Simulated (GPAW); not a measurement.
# GaP, GaAs, GaSb and GaBi side by side

GaP, GaAs, GaSb and GaBi in single layers of one structure, each from an LDA calculation by GPAW. They differ in one element alone, P, As, Sb and Bi, which stand in one column of the periodic table. Each panel has its zero at its own valence-band top.

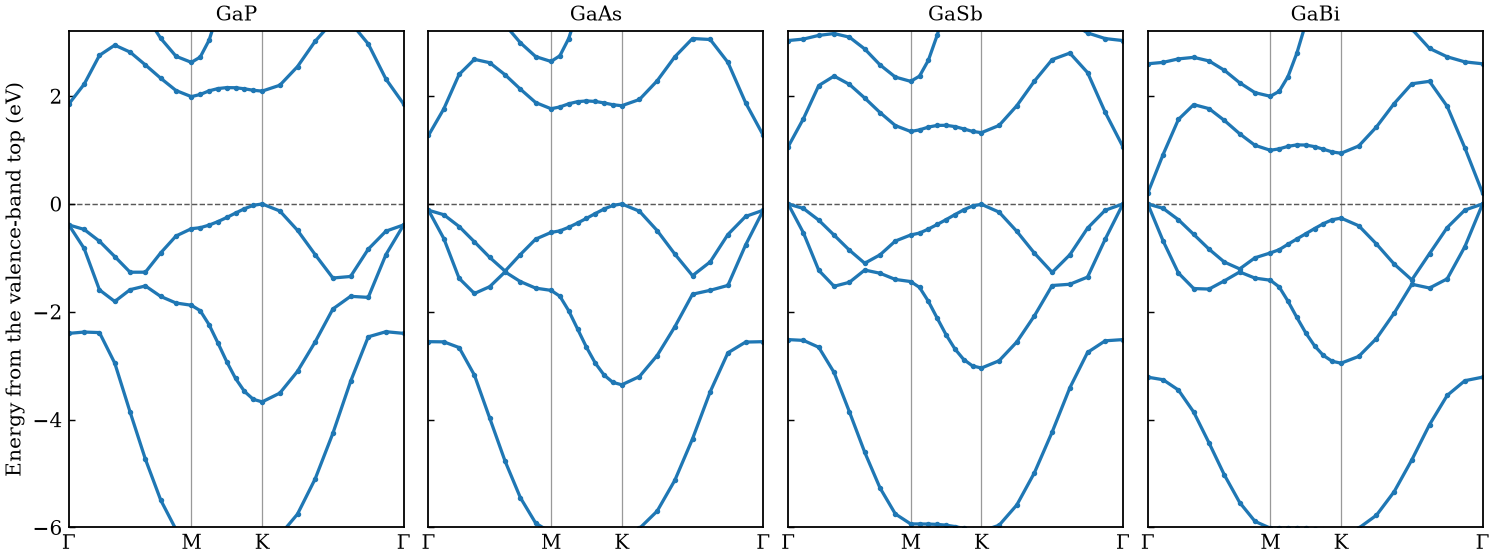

| compound | a (Å) | gap on the path (eV) | kind | valence top | conduction bottom |
| --- | --- | --- | --- | --- | --- |
| GaP | 3.85 | 1.85 | indirect | K | Γ |
| GaAs | 3.97 | 1.27 | indirect | K | Γ |
| GaSb | 4.27 | 1.06 | direct | Γ | Γ |
| GaBi | 4.39 | 0.20 | direct | Γ | Γ |

From GaP to GaBi the gap falls at each step, from 1.85 to 0.20 eV. GaP is indirect, GaAs is indirect, GaSb is direct and GaBi is direct. Spin–orbit coupling is left out, which matters most for the heaviest of them.

Measured cost of this study's runs, whether or not they are used above (GPAW, LDA, 2 atoms, cutoff 450 eV), on shared hosts:

| run | formula | k-mesh | hardware | wall time |
| --- | --- | --- | --- | --- |
| SCF | GaP | 9×9×1 | 4 MPI ranks of Arm Neoverse V2 | 3.9 s |
| bands | GaP | – | 4 MPI ranks of Arm Neoverse V2 | 4.9 s |
| SCF | GaAs | 9×9×1 | 4 MPI ranks of Arm Neoverse V1 | 4.3 s |
| bands | GaAs | – | 4 MPI ranks of Arm Neoverse V1 | 5.8 s |
| SCF | GaSb | 9×9×1 | 8 MPI ranks of Intel Xeon Platinum 8488C (Sapphire Rapids) | 5 s |
| bands | GaSb | – | 8 MPI ranks of Intel Xeon Platinum 8488C (Sapphire Rapids) | 6.8 s |
| SCF | GaBi | 9×9×1 | 4 MPI ranks of Arm Neoverse V1 | 6.9 s |
| bands | GaBi | – | 4 MPI ranks of Arm Neoverse V1 | 9.2 s |

Each time is that of one step. Some steps read the files of earlier runs, which need not all be listed here.
